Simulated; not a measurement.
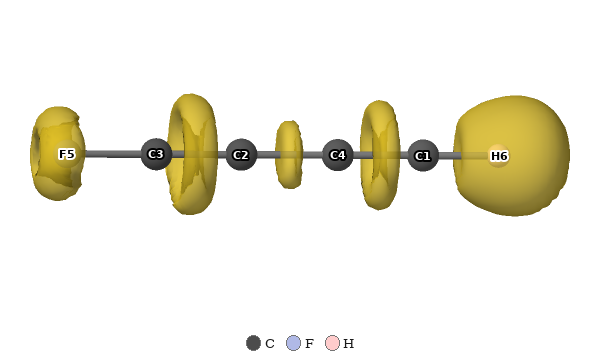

Figure 1: C4HF (SMILES C#CC#CF). Isosurface of the electron localisation function at 0.85 (yellow), seen from one side. Only the valence region is drawn (cores and ρ < 0.01 e/Å³ removed).

Geometry: PBE0-D3(BJ)/def2-SVP.

Theory: isolated molecule in a Gaussian basis; Kohn-Sham density functional theory, functional PBE0.

The calculation's input:

```
basis:
  gaussian:
    orbitals: def2-TZVPD
crystal:
  periodic: [false, false, false]
  atoms:
    - {symbol: C, position_ang: [0.000000, 0.000000, -1.932277]}
    - {symbol: C, position_ang: [0.000000, 0.000000, 0.655869]}
    - {symbol: C, position_ang: [0.000000, 0.000000, 1.866040]}
    - {symbol: C, position_ang: [0.000000, 0.000000, -0.716699]}
    - {symbol: F, position_ang: [0.000000, 0.000000, 3.133703]}
    - {symbol: H, position_ang: [0.000000, 0.000000, -3.006637]}
hamiltonian:
  xc: {name: PBE0}
output: {forces: true, orbitals: {seedname: orbitals}}
```

Run with:

```sh
dft run input.yaml --threads 2 --pin off --max-ram 4350MiB --events-out events.jsonl --progress --plain --runs-dir runs
```

**What do the ELF domains correspond to?**

The surface consists of three regions between bonded C–C atoms (shared pairs), one region around a hydrogen nucleus and one region wrapped around F (its lone pairs, merged into a ring or cap). Profiles from the grid: C–C (1.21 Å): the ELF peaks at about 0.80 between the atoms: a multiple bond. C–F (1.27 Å): the ELF peaks at about 0.80 between the atoms (a polar covalent bond).

Time and hardware: the run behind this (6 atoms in its input) took 4.2 s on 2 threads of Intel Xeon at 2.7 GHz. The host was shared, so the time is rough. The program was a development build.
